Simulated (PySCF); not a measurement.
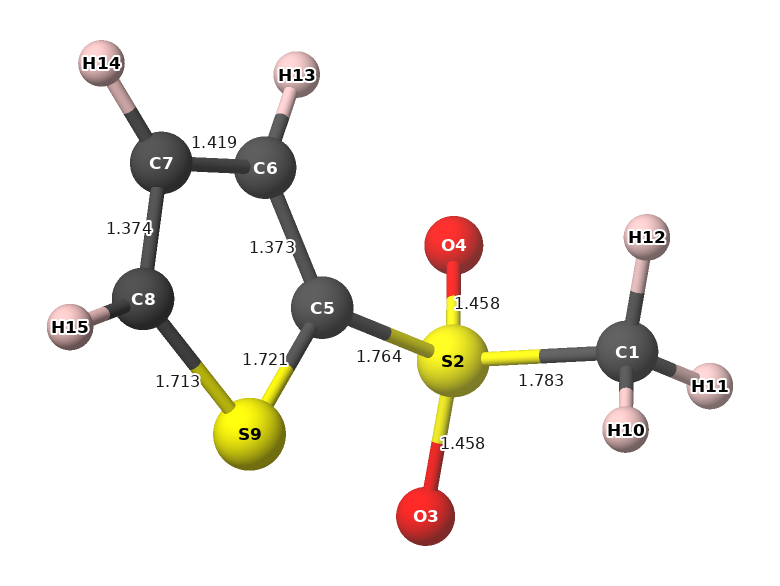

Bond lengths are marked in Å; every bond is drawn as one stick. Computed geometry: PBE0-D3(BJ)/def2-SVP optimisation. No frequency run is at hand to confirm it as a minimum.

**Assign a bond order to each marked bond.**

C1–S2 single; S2–O3 double; S2–O4 double; S2–C5 single; C5–C6 aromatic; C5–S9 aromatic; C6–C7 aromatic; C7–C8 aromatic; C8–S9 aromatic.

**Give the structure as SMILES.**

CS(=O)(=O)c1cccs1

The PBE0-D3(BJ)/def2-SVP geometry optimisation behind this (15 atoms in its input) took 3 min on one thread (processor not recorded).
